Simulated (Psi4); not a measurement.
# CH3NO (formaldoxime), step by step

Aim: a structure relaxation (PBE-D4/6-31+G*), then the harmonic vibrations, then the energy (MP2/cc-pVTZ) of CH3NO (formaldoxime). 

Program for the calculation: Psi4 1.11.

## (1) Starting point

The species is CH3NO (6 atoms), meant as a singlet with charge 0. As SMILES, `C=NO`. The shape is that of a PBE0-D4/def2-TZVP optimisation. This is one conformer, not always the lowest. The run starts from this shape.

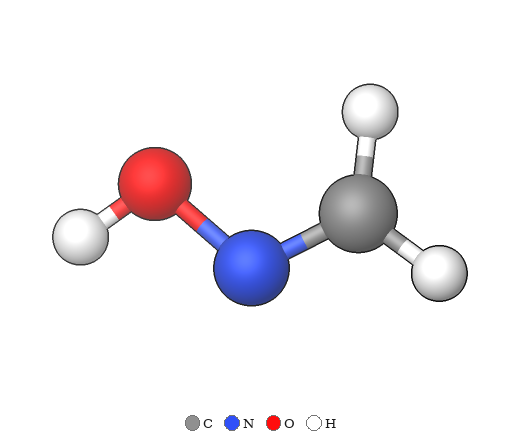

The structure, seen from a chosen angle (carbon grey, nitrogen blue, oxygen red, hydrogen white).

## (2) A geometry optimisation at PBE-D4/6-31+G(d) (density fitting, Cartesian functions) (run 1)

run.py reads:

```python
import psi4

psi4.set_memory('1600 MB')
psi4.set_num_threads(1)
psi4.core.set_output_file('ch3no.out', False)

geom = psi4.geometry("""
C
N 1 1.262977
O 2 1.378233 1 111.99986
H 1 1.083048 2 116.52662 3 -179.99939
H 1 1.089171 4 120.72652 2 179.99969
H 3 0.961441 2 103.22024 1 179.99954
symmetry c1
""")

psi4.set_options({
    'basis': '6-31+G*',
    'geom_maxiter': 60,
})

energy_value = psi4.optimize("pbe-d4", molecule=geom)
print('E =', round(energy_value, 9))
print(geom.to_string(dtype='xyz', units='Angstrom'))
```

Started as:

```bash
$ python run.py
```

ch3no.out:

```text
[...]
  Running in c1 symmetry.
[...]
  Nuclear repulsion =   71.337752990230015
[...]
  Multiplicity = 1
[...]
  Nalpha       = 12
  Nbeta        = 12
[...]
    Number of basis functions: 63
[...]
   @DF-RKS iter   1:  -169.36833677186684   -1.47289e-01   1.14643e-02 DIIS/ADIIS
[...]
   @DF-RKS iter   7:  -169.63330601760902   -1.22213e-12   4.91216e-09 DIIS
[...]
  @DF-RKS Final Energy:  -169.63330601760902
   => Energetics <=
    Nuclear Repulsion Energy =             70.0863250277920855
    One-Electron Energy =                -369.2536221266822736
    Two-Electron Energy =                 151.2250432992538833
    DFT Exchange-Correlation Energy =     -21.6888577239700489
    Empirical Dispersion Energy =          -0.0021944940026790
    VV10 Nonlocal Energy =                  0.0000000000000000
    Total Energy =                       -169.6333060176090157
[...]
 Multipole Moments:
 ------------------------------------------------------------------------------------
     Multipole            Electronic (a.u.)      Nuclear  (a.u.)        Total (a.u.)
 ------------------------------------------------------------------------------------
 L = 1.  Multiply by 2.5417464519 to convert [e a0] to [Debye]
 Dipole X            :          0.0014514           -0.0014135            0.0000379
 Dipole Y            :         -0.3384834            0.3418308            0.0033473
 Dipole Z            :          1.3785756           -1.4444616           -0.0658860
 Magnitude           :                                                    0.0659710
[...]
  -Total Gradient:
     Atom            X                  Y                   Z
    ------   -----------------  -----------------  -----------------
       1        0.000175665562    -0.000012447338    -0.000027208603
       2       -0.000012022111     0.000003162685    -0.000000858891
       3       -0.000044386538    -0.000020110844     0.000021877955
       4       -0.000087260981    -0.000011551776     0.000037256719
       5       -0.000042079741     0.000015029378     0.000036703540
       6        0.000009818788    -0.000016307474    -0.000012184575
[...]
    Final optimized geometry and variables:
    Molecular point group: c1
    Full point group: C1
    Geometry (in Angstrom), charge = 0, multiplicity = 1:
    C
    N             1    1.284768
    O             2    1.410719      1  111.089017
    H             1    1.093461      2  116.082158      3  179.869579
    H             1    1.100283      4  120.731431      2  179.824694
    H             3    0.979896      2  102.394096      1  179.915177
[...]
```

On the terminal:

```text
Some dependencies such as QCElemental have not yet finished migration to pydantic v2. If issues are encountered please downgrade pydantic or upgrade QCElemental as appropriate
	Unable to completely converge to displaced geometry.
	RMS(dx):  2.273e-06 	Max(dx):  5.475e-06 	RMS(dq):  3.561e-06
	Previous geometry is closer to target in internal coordinates, so using that one.

	Best geometry has RMS(Delta(q)) = 3.56e-06

	Energy has increased in a minimization.
	Energy ratio indicates iffy step.
	Intrafrag trust radius decreased to   0.25.
	Energy ratio indicates iffy step.
	Intrafrag trust radius decreased to   0.25.
Optimizer: Optimization complete!
E = -169.633306018
6
0 1 CH3NO
C                     0.000036183091     0.492398530498    -1.073946593173
N                     0.000036183091     0.492398530498     0.210821731277
O                     0.000036183091    -0.823833914742     0.718423698624
H                    -0.002199362373     1.474503828062    -1.554697095345
H                    -0.000761513921    -0.428424145645    -1.676198737255
H                     0.001453057970    -0.675700214900     1.687057510316
```

It took 23 s on 1 thread of Intel Xeon 6975P-C (Granite Rapids), shared host; peak memory 0.49 GiB.

The path in brief:

```
step  energy from the first frame kept (eV)  largest force (eV/Å)
   0                                 0.0000                1.4536
   1                                -0.0388                0.4739
   2                                -0.0427                0.2855
   3                                -0.0440                0.0934
   4                                -0.0234                0.2816
   5                                -0.0440                0.0246
   6                                -0.0442                0.0097
   7                                -0.0442                0.0092
```

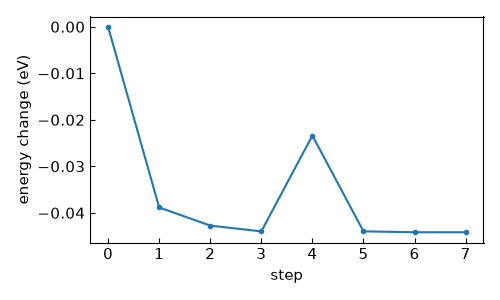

Energy along the run.

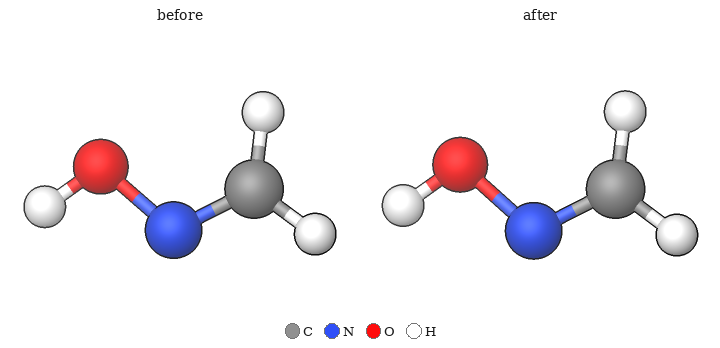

Before and after, at one scale.

After the run. Bond lengths: C1–N2 1.285 Å, N2–O3 1.411 Å, C1–H4 1.093 Å, C1–H5 1.100 Å, O3–H6 0.980 Å. Angles: C1–N2–O3 111.1°, N2–C1–H4 116.1°, N2–C1–H5 123.2°, N2–O3–H6 102.4°, H4–C1–H5 120.7°.

## (3) Vibrational wavenumbers at PBE-D4/6-31+G(d) (density fitting, Cartesian functions) (run 2)

run.py reads:

```python
import psi4

psi4.set_memory(1600000000)
psi4.set_num_threads(1)
psi4.core.set_output_file('psi4.out', False)

molecule = psi4.geometry("""
C     -1.24188077     0.51732198    -1.01920300
N     -0.12483342    -1.14253408     0.35614723
O      2.09733900    -0.14921655     1.44340872
H     -2.98642301    -0.09334680    -1.94301451
H     -0.51886588     2.44864475    -1.28462826
H      2.73769348    -1.58542353     2.42125506
units au
""")

options = {'basis': '6-31+G*', 'reference': 'rks', 't': 298.15, 'rotational_symmetry_number': 1}
psi4.set_options(options)

result, w = psi4.frequency('pbe-d4', molecule=molecule, return_wfn=True)
print(f'total energy {result:.8f} hartree = {result * 27.211386:.5f} eV')
print('wavenumbers / cm^-1:', w.frequencies().np.round(1))
```

Started as:

```bash
$ python run.py
```

psi4.out:

```text
[...]
  Running in c1 symmetry.
[...]
  Nuclear repulsion =   70.086337570370532
[...]
  Multiplicity = 1
[...]
  Nalpha       = 12
  Nbeta        = 12
[...]
    Number of basis functions: 63
[...]
   @DF-RKS iter   1:  -169.38166148899856   -2.34318e-01   1.11793e-02 ADIIS/DIIS
[...]
   @DF-RKS iter  11:  -169.63330498565708   -3.26850e-12   5.06498e-09 DIIS
[...]
  @DF-RKS Final Energy:  -169.63330498565708
   => Energetics <=
    Nuclear Repulsion Energy =             70.0943596934092596
    One-Electron Energy =                -369.2683055292561676
    Two-Electron Energy =                 151.2322373398735635
    DFT Exchange-Correlation Energy =     -21.6894019454064804
    Empirical Dispersion Energy =          -0.0021945442772745
    VV10 Nonlocal Energy =                  0.0000000000000000
    Total Energy =                       -169.6333049856570767
[...]
  -Total Gradient:
     Atom            X                  Y                   Z
    ------   -----------------  -----------------  -----------------
       1       -0.000069444296     0.000182558891    -0.000043022038
       2       -0.000002495174     0.000046834649     0.000094130532
       3        0.000389760238    -0.000629232756     0.000416214548
       4        0.000063106023    -0.000084473271    -0.000035012571
       5        0.000027184277    -0.000189225228     0.000109865435
       6       -0.000352401185     0.000663280446    -0.000501496887
[...]
  ==> Harmonic Vibrational Analysis <==
[...]
  Freq [cm^-1]                 442.2153            518.5024            770.9542
[...]
  IR activ [km/mol]            141.4939             6.0878             14.2264
[...]
  Freq [cm^-1]                 893.0803            910.7400           1144.3777
[...]
  IR activ [km/mol]            130.1232            43.4488              9.1513
[...]
  Freq [cm^-1]                1323.1696           1414.7913           1658.0632
[...]
  IR activ [km/mol]            82.5427             16.5579              9.1455
[...]
  Freq [cm^-1]                3051.7586           3186.0149           3636.0052
[...]
  IR activ [km/mol]             8.1670              4.0068             75.0372
[...]
  Total E_0, Enthalpy at 0 [K]                                                         -169.59013549 [Eh]
[...]
  Total H, Enthalpy at  298.15 [K]                                                     -169.58564235 [Eh]
[...]
  Total G, Gibbs energy at  298.15 [K]                                                 -169.61444891 [Eh]
[...]
```

The script printed:

```text
Warning: used thermodynamics relations inappropriate for low-frequency modes: ['442.2153' '518.5024']
total energy -169.63330602 hartree = -4615.95737 eV
wavenumbers / cm^-1: [ 442.2  518.5  771.   893.1  910.7 1144.4 1323.2 1414.8 1658.1 3051.8
 3186.  3636. ]
```

It took 93 s on 1 thread of Intel Xeon 6975P-C (Granite Rapids), shared host; peak memory 0.47 GiB.

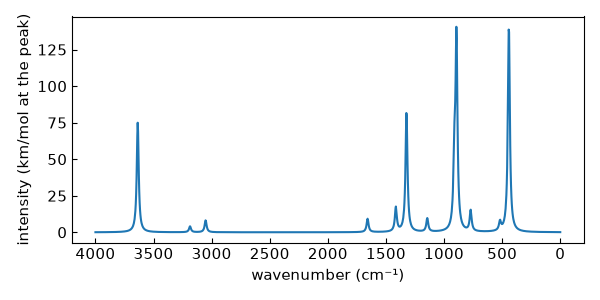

Harmonic infrared spectrum, unscaled, lines broadened by 10 cm⁻¹.

## (4) The energy at MP2/cc-pVTZ (density fitting, density fitting for correlation) (run 3)

ch3no.in reads:

```
memory 1600 MB

molecule molecule1 {
  0 1
  C     -0.657175     0.273755    -0.539339
  N     -0.066059    -0.604603     0.188465
  O      1.109864    -0.078962     0.763819
  H     -1.580347    -0.049397    -1.028199
  H     -0.274572     1.295767    -0.679796
  H      1.448725    -0.838970     1.281273
  symmetry c1
}

set basis cc-pVTZ
set reference rhf
set freeze_core true

e, wfn = energy("mp2", return_wfn=True)
print_variables()
```

Started as:

```bash
$ psi4 -i ch3no.in -o ch3no.out -n 1
```

ch3no.out:

```text
[...]
  Running in c1 symmetry.
[...]
  Nuclear repulsion =   70.086337612964172
[...]
  Multiplicity = 1
[...]
  Nalpha       = 12
  Nbeta        = 12
[...]
    Number of basis functions: 132
[...]
   @DF-RHF iter   1:  -168.84559599456657   -8.82954e-01   2.59812e-03 ADIIS/DIIS
[...]
   @DF-RHF iter  12:  -168.90692038044665   -1.68257e-11   6.87502e-09 DIIS
[...]
    Orbital Energies [Eh]
    ---------------------
    Doubly Occupied:
       1A    -20.599190     2A    -15.637118     3A    -11.279637
       4A     -1.418035     5A     -1.149873     6A     -0.823419
       7A     -0.715074     8A     -0.648617     9A     -0.589498
      10A     -0.588577    11A     -0.450348    12A     -0.402703
[...]
  @DF-RHF Final Energy:  -168.90692038044665
   => Energetics <=
    Nuclear Repulsion Energy =             70.0863376129641722
    One-Electron Energy =                -369.3823364772446212
    Two-Electron Energy =                 130.3890784838338277
    Total Energy =                       -168.9069203804466497
[...]
 Multipole Moments:
 ------------------------------------------------------------------------------------
     Multipole            Electronic (a.u.)      Nuclear  (a.u.)        Total (a.u.)
 ------------------------------------------------------------------------------------
 L = 1.  Multiply by 2.5417464519 to convert [e a0] to [Debye]
 Dipole X            :          0.7440859           -0.9085882           -0.1645023
 Dipole Y            :         -0.6490149            0.7604671            0.1114522
 Dipole Z            :          0.7428044           -0.8941349           -0.1513305
 Magnitude           :                                                    0.2497669
[...]
```

Run time: 1.8 s. Hardware: 1 thread of Intel Xeon 6975P-C (Granite Rapids), shared host; peak memory 0.25 GiB.

## (5) Summary of results

| quantity | value |
| --- | --- |
| run 1, PBE-D4/6-31+G*: total energy at the end | -169.63331 Eh |
| run 1, PBE-D4/6-31+G*: dipole moment | 0.17 D |
| run 1, PBE-D4/6-31+G*: HOMO energy | -6.45 eV |
| run 1, PBE-D4/6-31+G*: LUMO energy | -1.56 eV |
| run 1, PBE-D4/6-31+G*: HOMO–LUMO gap | 4.89 eV |
| run 1, PBE-D4/6-31+G*: dispersion energy | -5.76 kJ/mol |
| run 2, PBE-D4/6-31+G*: lowest harmonic wavenumber | 442 cm⁻¹ |
| run 2, PBE-D4/6-31+G*: highest harmonic wavenumber | 3636 cm⁻¹ |
| run 2, PBE-D4/6-31+G*: zero-point energy | 113.3 kJ/mol |
| run 2, PBE-D4/6-31+G*: ideal-gas entropy at 298.15 K (symmetry number 1 as used) | 60.6 cal/(mol K) |
| run 3, MP2/cc-pVTZ: total energy | -169.51943 Eh |
| run 3, MP2/cc-pVTZ: HOMO energy (Hartree–Fock orbitals) | -10.96 eV |
| run 3, MP2/cc-pVTZ: LUMO energy (Hartree–Fock orbitals) | 3.82 eV |
| run 3, MP2/cc-pVTZ: HOMO–LUMO gap (Hartree–Fock orbitals) | 14.77 eV |
| run 3, MP2/cc-pVTZ: correlation energy (3 core orbitals frozen) | -612.5 mEh |

The optimisation (run 1, PBE-D4/6-31+G*) took 8 steps and changed the energy by -0.044 eV. All 12 modes (run 2, PBE-D4/6-31+G*) are real, so the shape is a minimum at this level.
